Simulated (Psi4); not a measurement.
# Run report: BF₂, single-point calculation

BF₂, multiplicity 2, SMILES F[B]F, computed with CASSCF/aug-cc-pVDZ, ROHF (Psi4 1.11).

The run did not end well. The geometry comes from this level: PBE0-D4/def2-TZVP.

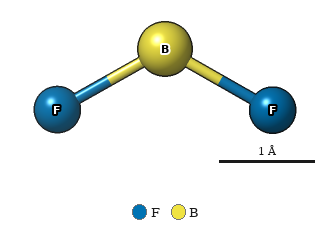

*The structure (ball-and-stick view, seen on its broad side).*

Bond lengths as drawn: B–F 1.31 Å.

The input (bf2.inp):
```
memory 1600 MB

molecule {
  0 2
  F      0.513100    -1.044300     0.160000
  B      0.279000     0.240500     0.181300
  F     -0.802900     0.738900    -0.354600
  symmetry c1
}

set reference rohf
set puream true
set scf_type df
set restricted_docc [8]
set active [7]
set mcscf_type df
set mcscf_maxiter 80
set mcscf_r_convergence 0.0001
set mcscf_e_convergence 1e-06
set nat_orbs true
set num_roots 2
set avg_states [0, 1]
set maxiter 150

energy('casscf/aug-cc-pVDZ')
print_variables()
```

Machine: 1 thread of Intel Xeon @ 2.90GHz (Ice Lake), 64 GiB of memory available, shared host.

Run as:
```bash
psi4 bf2.inp bf2.out -n 1
```

What the program printed:
```
Psi4 1.11 release

   => Loading Basis Set <=

    Name: AUG-CC-PVDZ
    Role: ORBITAL
    Keyword: BASIS

         ---------------------------------------------------------
                                   SCF
                             ROHF Reference
                        1 Threads,   1525 MiB Core
         ---------------------------------------------------------

  ==> Geometry <==

    Molecular point group: c1
    Full point group: Cs

    Geometry (in Angstrom), charge = 0, multiplicity = 2:

       Center              X                  Y                   Z               Mass
    ------------   -----------------  -----------------  -----------------  -----------------
         F            0.587016332226    -0.985039904816    -0.000000000000    18.998403162730
         B            0.392063775423     0.306455755493    -0.000000000000    11.009305360000
         F           -0.814211733190     0.807453138041     0.000000000000    18.998403162730

  Running in c1 symmetry.

  Rotational constants: A =      4.79437  B =      0.34283  C =      0.31995 [cm^-1]
  Rotational constants: A = 143731.64409  B =  10277.70804  C =   9591.83227 [MHz]
  Nuclear repulsion =   55.302284297814481

  Charge       = 0
  Multiplicity = 2
  Electrons    = 23
  Nalpha       = 12
  Nbeta        = 11

  ==> Algorithm <==

  SCF Algorithm Type is DF.
  DIIS enabled.
  MOM disabled.
  Fractional occupation disabled.
  Guess Type is SAD.
  Energy threshold   = 1.00e-08
  Density threshold  = 1.00e-08
  Integral threshold = 1.00e-12

  ==> Primary Basis <==

  Basis Set: AUG-CC-PVDZ
    Blend: AUG-CC-PVDZ
    Number of shells: 27
    Number of basis functions: 69
    Number of Cartesian functions: 75
    Spherical Harmonics?: true
    Max angular momentum: 2

   => Loading Basis Set <=

    Name: (AUG-CC-PVDZ AUX)
    Role: JKFIT
    Keyword: DF_BASIS_SCF

  ==> Integral Setup <==

  DFHelper Memory: AOs need 0.010 GiB; user supplied 1.118 GiB.
  SCF_SUBTYPE=INCORE selected. In-core MEM_DF algorithm will be used.
  Using in-core AOs.

  ==> MemDFJK: Density-Fitted J/K Matrices <==

    J tasked:                   Yes
    K tasked:                   Yes
    wK tasked:                   No
    Memory [MiB]:              1144
    Algorithm:                 Core
    Schwarz Cutoff:           1E-12
    Mask sparsity (%):       0.0000
    Fitting Condition:        1E-10

   => Auxiliary Basis Set <=

  Basis Set: (AUG-CC-PVDZ AUX)
    Blend: AUG-CC-PVDZ-JKFIT
    Number of shells: 84
    Number of basis functions: 258
    Number of Cartesian functions: 303
    Spherical Harmonics?: true
    Max angular momentum: 3

  Minimum eigenvalue in the overlap matrix is 5.1684737430E-04.
  Reciprocal condition number of the overlap matrix is 1.0231416275E-04.
    Using symmetric orthogonalization.

  ==> Pre-Iterations <==

  SCF Guess: Superposition of Atomic Densities via on-the-fly atomic UHF (no occupation information).

   -------------------------
    Irrep   Nso     Nmo
   -------------------------
     A         69      69
   -------------------------
    Total      69      69
   -------------------------

  ==> Iterations <==

                           Total Energy        Delta E     RMS |[F,P]|

   @DF-ROHF iter SAD:  -222.76590695370601   -2.22766e+02   0.00000e+00
   @DF-ROHF iter   1:  -223.57504684909213   -8.09140e-01   4.15766e-03 DIIS
   @DF-ROHF iter   2:  -223.61128733851456   -3.62405e-02   2.73733e-03 DIIS
   @DF-ROHF iter   3:  -223.63330897238899   -2.20216e-02   2.40729e-04 DIIS
   @DF-ROHF iter   4:  -223.63370463892045   -3.95667e-04   4.05490e-05 DIIS
   @DF-ROHF iter   5:  -223.63371661008904   -1.19712e-05   1.11923e-05 DIIS
   @DF-ROHF iter   6:  -223.63371764039192   -1.03030e-06   3.52054e-06 DIIS
   @DF-ROHF iter   7:  -223.63371776033125   -1.19939e-07   1.26037e-06 DIIS
   @DF-ROHF iter   8:  -223.63371777845310   -1.81219e-08   2.12975e-07 DIIS
   @DF-ROHF iter   9:  -223.63371777886897   -4.15866e-10   9.32822e-08 DIIS
   @DF-ROHF iter  10:  -223.63371777896026   -9.12905e-11   9.76407e-09 DIIS
  Energy and wave function converged.

  ==> Post-Iterations <==

    Orbital Energies [Eh]
    ---------------------

    Doubly Occupied:

       1A    -26.349439     2A    -26.349419     3A     -7.762361
       4A     -1.675185     5A     -1.646581     6A     -0.842989
       7A     -0.787608     8A     -0.736964     9A     -0.735034
      10A     -0.681409    11A     -0.675039

    Singly Occupied:

      12A     -0.153638

    Virtual:

      13A      0.049534    14A      0.058583    15A      0.058998
      16A      0.068445    17A      0.153219    18A      0.209808
      19A      0.231516    20A      0.253792    21A      0.274876
      22A      0.278178    23A      0.278206    24A      0.282125
      25A      0.318984    26A      0.340830    27A      0.364239
      28A      0.385054    29A      0.425938    30A      0.490304
      31A      0.520664    32A      0.563270    33A      0.588935
      34A      0.670550    35A      0.737840    36A      0.981458
      37A      1.025088    38A      1.045257    39A      1.128902
      40A      1.299050    41A      1.345934    42A      1.415442
      43A      1.419278    44A      1.496594    45A      1.542115
      46A      1.588660    47A      1.590329    48A      1.625587
      49A      1.654354    50A      1.748615    51A      1.772238
      52A      1.928720    53A      1.947042    54A      1.999320
      55A      2.197553    56A      2.254314    57A      2.274551
      58A      3.265850    59A      3.912199    60A      4.824976
      61A      4.839523    62A      4.872646    63A      4.884375
      64A      4.945856    65A      4.946753    66A      4.989948
      67A      5.003289    68A      5.071206    69A      5.122757

    Final Occupation by Irrep:
              A
    DOCC [    11 ]
    SOCC [     1 ]
    NA   [    12 ]
    NB   [    11 ]

  @DF-ROHF Final Energy:  -223.63371777896026

   => Energetics <=

    Nuclear Repulsion Energy =             55.3022842978144809
    One-Electron Energy =                -420.9646138618163036
    Two-Electron Energy =                 142.0286117850415621
    Total Energy =                       -223.6337177789602606

Computation Completed

Properties will be evaluated at   0.000000,   0.000000,   0.000000 [a0]

Properties computed using the SCF density matrix

 Multipole Moments:

 ------------------------------------------------------------------------------------
     Multipole            Electronic (a.u.)      Nuclear  (a.u.)        Total (a.u.)
 ------------------------------------------------------------------------------------

 L = 1.  Multiply by 2.5417464519 to convert [e a0] to [Debye]
 Dipole X            :          0.3342394           -0.1595680            0.1746715
 Dipole Y            :          0.2611410           -0.1247259            0.1364151
 Dipole Z            :          0.0000000            0.0000000            0.0000000
 Magnitude           :                                                    0.2216285

 ------------------------------------------------------------------------------------

	total time  =          0 seconds =       0.00 minutes
  Constructing Basis Sets for MCSCF...

   => Loading Basis Set <=

    Name: (AUG-CC-PVDZ AUX)
    Role: JKFIT
    Keyword: DF_BASIS_SCF

         ---------------------------------------------------------
                Multi-Configurational Self-Consistent Field
                            (a 'D E T C I' module)

         ---------------------------------------------------------

Warning: iopen=0,opentype!=closed. Making iopen=1

   ==> Parameters <==

    EX LEVEL       =        7      H0 BLOCKSIZE  =     1000
    VAL EX LEVEL   =        0      H0 GUESS SIZE =     1000
    H0COUPLINGSIZE =        0      H0 COUPLING   =       NO
    MAXITER        =       12      NUM PRINT     =       20
    NUM ROOTS      =        2      ICORE         =        1
    PRINT LVL      =        1      FCI           =      YES
    R CONV         = 1.00e-07      MIXED         =      YES
    E CONV         = 1.00e-06      MIXED4        =      YES
    R4S            =       NO      REPL OTF      =       NO
    DIAG METHOD    =      SEM      FOLLOW ROOT   =        0
    PRECONDITIONER = DAVIDSON      UPDATE        = DAVIDSON
    S              =   0.5000      Ms0           =       NO
    GUESS VECTOR   =  H0BLOCK      OPENTYPE      = HIGHSPIN
    COLLAPSE SIZE  =        1      HD AVG        = EVANGELISTI
    MAX NUM VECS   =       26      REF SYM       =     AUTO
    IOPEN        =      YES

    EX ALLOW       =  1  1  1  1  1  1  1
    STATE AVERAGE  =  0(0.50)  1(0.50)

   ==> CI Orbital and Space information <==

   ------------------------------------
               Space    Total     A
   ------------------------------------
                 Nso       69    69
                 Nmo       69    69
               Ndocc       11    11
               Nsocc        1     1
   ------------------------------------
               MCSCF Spaces
   ------------------------------------
         Frozen DOCC        0     0
     Restricted DOCC        8     8
              Active        7     7
     Restricted UOCC       54    54
         Frozen UOCC        0     0
   ------------------------------------

   ==> Setting up CI strings <==

    There are 35 alpha and 35 beta strings
    The CI space requires 1225 (1.22E+03) determinants and 1 blocks

   ==> Setting up DF-MCSCF integrals <==

  DFHelper Memory: AOs need 0.010 GiB; user supplied 1.192 GiB.
  SCF_SUBTYPE=INCORE selected. In-core MEM_DF algorithm will be used.
  Using in-core AOs.

  ==> MemDFJK: Density-Fitted J/K Matrices <==

    J tasked:                   Yes
    K tasked:                   Yes
    wK tasked:                   No
    Memory [MiB]:              1220
    Algorithm:                 Core
    Schwarz Cutoff:           1E-12
    Mask sparsity (%):       0.0000
    Fitting Condition:        1E-10

   => Auxiliary Basis Set <=

  Basis Set: (AUG-CC-PVDZ AUX)
    Blend: AUG-CC-PVDZ-JKFIT
    Number of shells: 84
    Number of basis functions: 258
    Number of Cartesian functions: 303
    Spherical Harmonics?: true
    Max angular momentum: 3

  DFHelper Memory: AOs need 0.010 GiB; user supplied 1.192 GiB.
  SCF_SUBTYPE=INCORE selected. In-core MEM_DF algorithm will be used.
  Using in-core AOs.

   ==> Starting DF-MCSCF iterations <==

           Iter         Total Energy       Delta E   Orb RMS    CI RMS  NCI NORB
   @DF-MCSCF  1:   -223.475738525289    1.5798e-01  1.02e-02  2.84e-07    1    1  Initial CI
      Warning! Maxstep = 2.86, scaling to 0.50
   @DF-MCSCF  2:   -223.485638554159   -9.9000e-03  8.19e-03  6.22e-06    7    1  TS
   @DF-MCSCF  3:   -223.522202995077   -3.6564e-02  4.61e-03  4.11e-06   11    1  TS
   @DF-MCSCF  4:   -223.542377798664   -2.0175e-02  2.97e-03  2.96e-06   11    1  TS, DIIS
   @DF-MCSCF  5:   -223.553259276812   -1.0881e-02  2.24e-03  1.46e-06   11    1  TS, DIIS
   @DF-MCSCF  6:   -223.557279509563   -4.0202e-03  1.61e-03  1.37e-06   11    1  TS, DIIS
   @DF-MCSCF  7:   -223.561538731913   -4.2592e-03  5.64e-04  0.00e+00   12    1  TS, DIIS
   @DF-MCSCF  8:   -223.562095601552   -5.5687e-04  3.93e-04  0.00e+00   12    1  TS, DIIS
   @DF-MCSCF  9:   -223.562308949362   -2.1335e-04  4.06e-04  0.00e+00   12    1  TS, DIIS
   @DF-MCSCF 10:   -223.561845806893    4.6314e-04  2.96e-04  0.00e+00   12    1  TS, DIIS
   @DF-MCSCF 11:   -223.562095247013   -2.4944e-04  2.97e-04  0.00e+00   12    1  TS, DIIS
   @DF-MCSCF 12:   -223.562612325832   -5.1708e-04  3.63e-04  0.00e+00   12    1  TS, DIIS
   @DF-MCSCF 13:   -223.562110526420    5.0180e-04  2.52e-04  0.00e+00   12    1  TS, DIIS
   @DF-MCSCF 14:   -223.562221236338   -1.1071e-04  2.08e-04  0.00e+00   12    1  TS, DIIS
   @DF-MCSCF 15:   -223.562174300653    4.6936e-05  2.24e-04  0.00e+00   12    1  TS, DIIS
   @DF-MCSCF 16:   -223.562383877164   -2.0958e-04  2.73e-04  0.00e+00   12    1  TS, DIIS
   @DF-MCSCF 17:   -223.562225278130    1.5860e-04  2.23e-04  0.00e+00   12    1  TS, DIIS
   @DF-MCSCF 18:   -223.562125896442    9.9382e-05  2.31e-04  0.00e+00   12    1  TS, DIIS
   @DF-MCSCF 19:   -223.561950216527    1.7568e-04  2.05e-04  0.00e+00   12    1  TS, DIIS
   @DF-MCSCF 20:   -223.561913573412    3.6643e-05  1.95e-04  0.00e+00   12    1  TS, DIIS
   @DF-MCSCF 21:   -223.561784358579    1.2921e-04  1.84e-04  0.00e+00   12    1  TS, DIIS
   @DF-MCSCF 22:   -223.561931136849   -1.4678e-04  2.28e-04  0.00e+00   12    1  TS, DIIS
   @DF-MCSCF 23:   -223.561972523863   -4.1387e-05  2.34e-04  0.00e+00   12    1  TS, DIIS
   @DF-MCSCF 24:   -223.562372516413   -3.9999e-04  2.95e-04  0.00e+00   12    1  TS, DIIS
   @DF-MCSCF 25:   -223.562067320648    3.0520e-04  2.32e-04  0.00e+00   12    1  TS, DIIS
   @DF-MCSCF 26:   -223.561937743858    1.2958e-04  2.29e-04  0.00e+00   12    1  TS, DIIS
   @DF-MCSCF 27:   -223.562129886063   -1.9214e-04  2.13e-04  0.00e+00   12    1  TS, DIIS
   @DF-MCSCF 28:   -223.562259415834   -1.2953e-04  2.15e-04  0.00e+00   12    1  TS, DIIS
   @DF-MCSCF 29:   -223.562306439043   -4.7023e-05  2.12e-04  0.00e+00   12    1  TS, DIIS
   @DF-MCSCF 30:   -223.562751242500   -4.4480e-04  3.09e-04  0.00e+00   12    1  TS, DIIS
   @DF-MCSCF 31:   -223.562262745008    4.8850e-04  2.37e-04  0.00e+00   12    1  TS, DIIS
   @DF-MCSCF 32:   -223.562794358292   -5.3161e-04  2.91e-04  0.00e+00   12    1  TS, DIIS
   @DF-MCSCF 33:   -223.562523044301    2.7131e-04  2.68e-04  0.00e+00   12    1  TS, DIIS
   @DF-MCSCF 34:   -223.563097591751   -5.7455e-04  3.94e-04  0.00e+00   12    1  TS, DIIS
   @DF-MCSCF 35:   -223.562606874494    4.9072e-04  2.89e-04  0.00e+00   12    1  TS, DIIS
   @DF-MCSCF 36:   -223.563086947163   -4.8007e-04  3.20e-04  0.00e+00   12    1  TS, DIIS
   @DF-MCSCF 37:   -223.563057988791    2.8958e-05  3.21e-04  0.00e+00   12    1  TS, DIIS
   @DF-MCSCF 38:   -223.563640017527   -5.8203e-04  4.80e-04  0.00e+00   12    1  TS, DIIS
   @DF-MCSCF 39:   -223.562987222994    6.5279e-04  3.77e-04  0.00e+00   12    1  TS, DIIS
   @DF-MCSCF 40:   -223.563885085302   -8.9786e-04  4.65e-04  0.00e+00   12    1  TS, DIIS
   @DF-MCSCF 41:   -223.563769866795    1.1522e-04  4.85e-04  0.00e+00   12    1  TS, DIIS
   @DF-MCSCF 42:   -223.564417119943   -6.4725e-04  5.57e-04  0.00e+00   12    1  TS, DIIS
   @DF-MCSCF 43:   -223.564095823859    3.2130e-04  5.59e-04  0.00e+00   12    1  TS, DIIS
   @DF-MCSCF 44:   -223.565229909728   -1.1341e-03  6.40e-04  0.00e+00   12    1  TS, DIIS
   @DF-MCSCF 45:   -223.565113187814    1.1672e-04  6.39e-04  0.00e+00   12    1  TS, DIIS
   @DF-MCSCF 46:   -223.565895139558   -7.8195e-04  7.11e-04  0.00e+00   12    1  TS, DIIS
   @DF-MCSCF 47:   -223.565263845809    6.3129e-04  7.00e-04  0.00e+00   12    1  TS, DIIS
   @DF-MCSCF 48:   -223.568858520600   -3.5947e-03  9.13e-04  0.00e+00   12    1  TS, DIIS
   @DF-MCSCF 49:   -223.568709412692    1.4911e-04  8.93e-04  0.00e+00   12    1  TS, DIIS
   @DF-MCSCF 50:   -223.569062436930   -3.5302e-04  9.77e-04  0.00e+00   12    1  TS, DIIS
   @DF-MCSCF 51:   -223.569301718622   -2.3928e-04  9.86e-04  0.00e+00   12    1  TS, DIIS
   @DF-MCSCF 52:   -223.571996405077   -2.6947e-03  1.06e-03  0.00e+00   12    1  TS, DIIS
   @DF-MCSCF 53:   -223.571730518244    2.6589e-04  1.12e-03  0.00e+00   12    1  TS, DIIS
   @DF-MCSCF 54:   -223.573207244217   -1.4767e-03  9.71e-04  0.00e+00   12    1  TS, DIIS
   @DF-MCSCF 55:   -223.573423486323   -2.1624e-04  8.43e-04  0.00e+00   12    1  TS, DIIS
   @DF-MCSCF 56:   -223.574445486661   -1.0220e-03  6.33e-04  0.00e+00   12    1  TS, DIIS
   @DF-MCSCF 57:   -223.574470277464   -2.4791e-05  6.62e-04  0.00e+00   12    1  TS, DIIS
   @DF-MCSCF 58:   -223.574432478086    3.7799e-05  5.93e-04  0.00e+00   12    1  TS, DIIS
   @DF-MCSCF 59:   -223.574522813368   -9.0335e-05  5.01e-04  0.00e+00   12    1  TS, DIIS
   @DF-MCSCF 60:   -223.575086315624   -5.6350e-04  4.28e-04  0.00e+00   12    1  TS, DIIS
   @DF-MCSCF 61:   -223.576086969270   -1.0007e-03  4.13e-04  0.00e+00   12    1  TS, DIIS
   @DF-MCSCF 62:   -223.577233600304   -1.1466e-03  4.58e-04  0.00e+00   12    1  TS, DIIS
   @DF-MCSCF 63:   -223.577057239320    1.7636e-04  4.58e-04  0.00e+00   12    1  TS, DIIS
   @DF-MCSCF 64:   -223.577206524571   -1.4929e-04  4.89e-04  0.00e+00   12    1  TS, DIIS
   @DF-MCSCF 65:   -223.577049488118    1.5704e-04  4.69e-04  0.00e+00   12    1  TS, DIIS
   @DF-MCSCF 66:   -223.577202640124   -1.5315e-04  4.66e-04  0.00e+00   12    1  TS, DIIS
   @DF-MCSCF 67:   -223.577185154653    1.7485e-05  4.66e-04  0.00e+00   12    1  TS, DIIS
   @DF-MCSCF 68:   -223.577333970198   -1.4882e-04  4.64e-04  0.00e+00   12    1  TS, DIIS
   @DF-MCSCF 69:   -223.576891317386    4.4265e-04  4.41e-04  0.00e+00   12    1  TS, DIIS
   @DF-MCSCF 70:   -223.577169382620   -2.7807e-04  4.55e-04  0.00e+00   12    1  TS, DIIS
   @DF-MCSCF 71:   -223.577386320477   -2.1694e-04  4.55e-04  0.00e+00   12    1  TS, DIIS
   @DF-MCSCF 72:   -223.578354016860   -9.6770e-04  4.97e-04  0.00e+00   12    1  TS, DIIS
   @DF-MCSCF 73:   -223.579021217417   -6.6720e-04  5.47e-04  0.00e+00   12    1  TS, DIIS
   @DF-MCSCF 74:   -223.579144891477   -1.2367e-04  5.08e-04  0.00e+00   12    1  TS, DIIS
   @DF-MCSCF 75:   -223.579119010463    2.5881e-05  4.67e-04  0.00e+00   12    1  TS, DIIS
   @DF-MCSCF 76:   -223.579409883638   -2.9087e-04  4.29e-04  0.00e+00   12    1  TS, DIIS
   @DF-MCSCF 77:   -223.580089214643   -6.7933e-04  3.99e-04  0.00e+00   12    1  TS, DIIS
   @DF-MCSCF 78:   -223.580103224901   -1.4010e-05  3.82e-04  0.00e+00   12    1  TS, DIIS
   @DF-MCSCF 79:   -223.580012221885    9.1003e-05  3.87e-04  0.00e+00   12    1  TS, DIIS
   @DF-MCSCF 80:   -223.580354521955   -3.4230e-04  3.89e-04  0.00e+00   12    1  TS, DIIS
   @DF-MCSCF Final Energy: -223.580354521955002

psi4.driver.p4util.exceptions.PsiException: MCSCF: Iterations did not converge!

Printing out the relevant lines from the Psithon --> Python processed input file:
    core.set_global_option("MCSCF_E_CONVERGENCE", 1e-06)
    core.set_global_option("NAT_ORBS", "true")
    core.set_global_option("NUM_ROOTS", 2)
    core.set_global_option("AVG_STATES", [0, 1])
    core.set_global_option("MAXITER", 150)
--> energy('casscf/aug-cc-pVDZ')
    print_variables()

!--------------------------------------!
!                                      !
!  MCSCF: Iterations did not converge! !
!                                      !
!--------------------------------------!

    Psi4 run time: 0:00:39.93
```

Outcome:

- outcome: not converged
- wall time: 41 s
- peak memory: 0.21 GiB

Diagnosis:

The run did not converge: “MCSCF: Iterations did not converge!” Its last values are not results. The record of the run, not the program, notes: active space taken by orbital order; may be a local solution.
